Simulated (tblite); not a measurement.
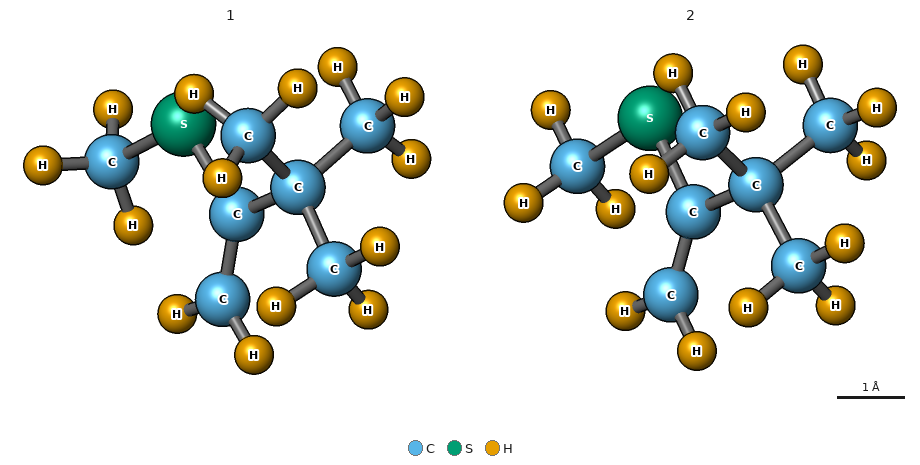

Two geometries of C7H14S, drawn at one scale. One is the start of a relaxation, the other its converged end. A ball-and-stick model, seen from a free direction.

Computed with GFN2-xTB geometry optimisation, gas phase (tblite). 

Which geometry has the lower energy?

Answer. Structure 2 is the relaxed one. The largest moves after the best rigid fit, 0.65 Å, are those of H atoms. By element the largest moves are H 0.65 Å, C 0.19 Å, S 0.13 Å. Near-neighbour distances that change, for instance: C–H 1.132 → 1.088 Å, C–C 1.492 → 1.531 Å, C–S 1.810 → 1.778 Å, C–H 1.101 → 1.075 Å. Bond angles that change, for instance: C–S–C 113.1° → 104.4°, C–C–C 114.2° → 108.6°, C–C–H 118.7° → 123.1°. Groups turn about C–S by about 30°, C–C by about 30°. The energy falls by 14.6 kcal/mol in 80 geometry steps.

Run time: the GFN2-xTB geometry optimisation behind this (22 atoms in its input) took 0.6 s of wall time on one thread of Arm Neoverse V1, with a peak memory of 0.18 GiB. The host was shared with other jobs, which can slow a run.
